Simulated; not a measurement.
## Electronic structure of CH₄FNO (SMILES ONCF) in real space

The calculation's input:

```
crystal:
  periodic: [false, false, false]
  atoms:
    - {symbol: C, position_ang: [-0.999517, -0.478440, -1.466253]}
    - {symbol: F, position_ang: [-0.095410, -0.565652, -0.409393]}
    - {symbol: "N", position_ang: [-0.384520, -0.365908, -2.746412]}
    - {symbol: O, position_ang: [0.362951, -1.566108, -3.017162]}
    - {symbol: H, position_ang: [-0.013410, -1.856891, -3.863490]}
    - {symbol: H, position_ang: [0.324097, 0.368417, -2.713768]}
    - {symbol: H, position_ang: [-1.623965, -1.375221, -1.455557]}
    - {symbol: H, position_ang: [-1.606294, 0.422606, -1.315139]}
basis:
  gaussian: {orbitals: def2-TZVPD}
output: {forces: true, orbitals: {seedname: orbitals}}
hamiltonian: {xc: {name: PBE0}}
```

Command:

```sh
dft run input.yaml --threads 1 --pin off --max-ram 2610MiB --events-out events.jsonl --progress --plain --runs-dir runs
```

Geometry: B3LYP/6-31G*.

Level of theory: isolated molecule in a Gaussian basis; Kohn-Sham density functional theory, functional PBE0.

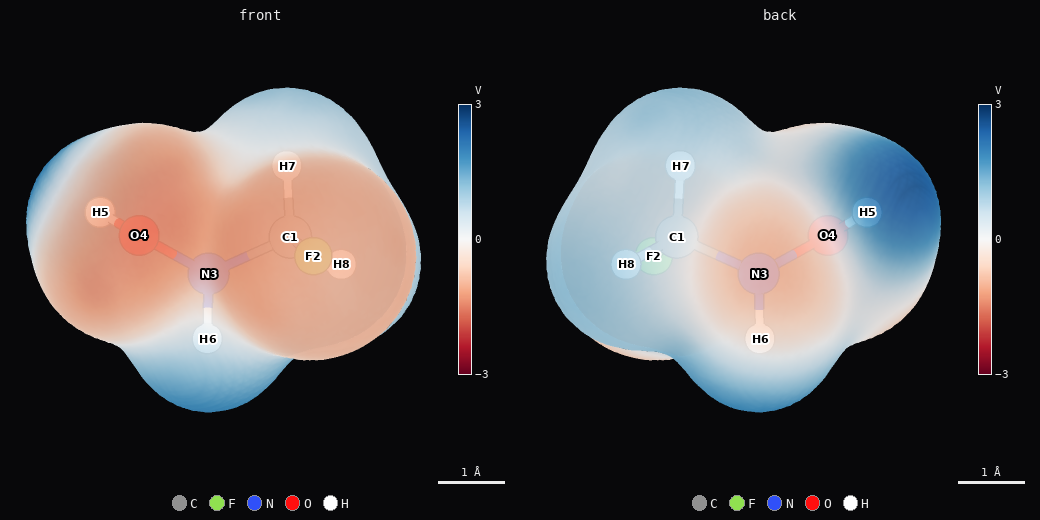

Figure 1. The electrostatic potential painted on the density surface at 0.002 e/bohr³, seen from the front and from behind; red is negative and blue positive.

### Describe the electrostatic potential map.

The most negative region (about −1.4 V) lies over O4, the most positive (about +2.5 V) over H5. O4 is a likely acceptor of a hydrogen bond.

### What dipole moment does the calculation give?

Its dipole moment is 2.20 D.

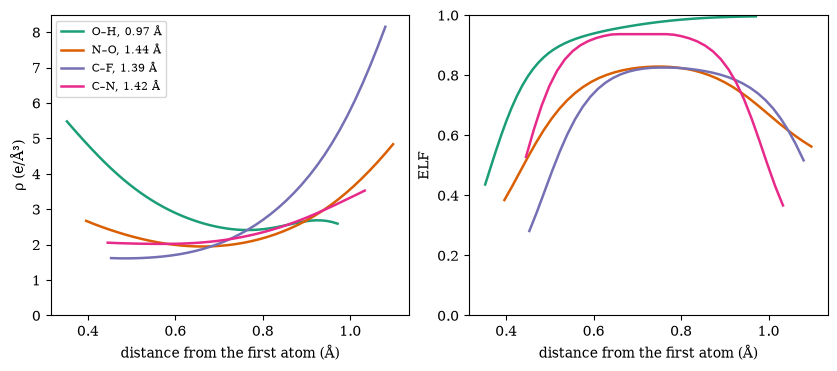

Figure 2. Total electron density and ELF along straight lines between neighbouring atoms. The curves leave out the atomic cores.

### What can be read from the curves?

O–H (0.97 Å): the density is about 3.8 e/Å³ at the midpoint; the ELF climbs to about 1 towards the hydrogen, as it does in any bond to H: a covalent bond by its length.
N–O (1.44 Å): ρ is about 2 e/Å³ halfway; the ELF peaks at about 0.85 between the atoms (localised, covalent bonding).
C–F (1.39 Å): ρ at the midpoint is about 2 e/Å³, with its minimum of 1.6 e/Å³ about 0.5 Å from C; the ELF peaks at about 0.85 between the atoms, as expected for a shared but strongly polarised pair.
C–N (1.42 Å): the density is about 2.1 e/Å³ at the midpoint; the ELF peaks at about 0.95 between the atoms; localised, covalent bonding.

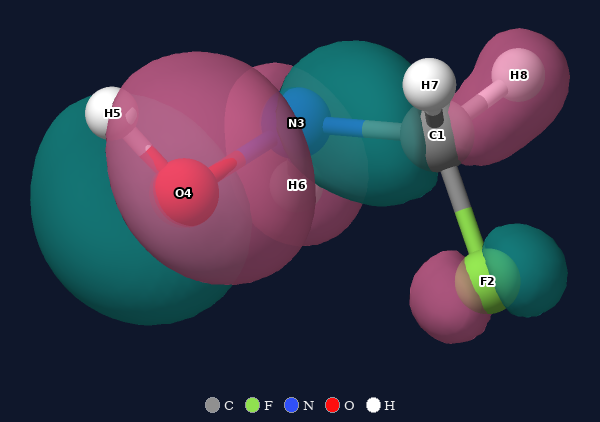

Figure 3. The HOMO−1 at ±0.1 Å⁻³ᐟ² (teal and pink are the two phases), seen from one side.

### What is the character of this orbital?

It lies mainly on O4 (about 70 %) and N3 (about 10 %); largely a lone pair of O4. Its energy is −8.90 eV.

Time and hardware: the run behind this (8 atoms in its input) took 12 s of wall time on one thread of Intel Xeon at 2.5 GHz (Skylake/Cascade Lake). The host was shared with other jobs. The program was a development build.
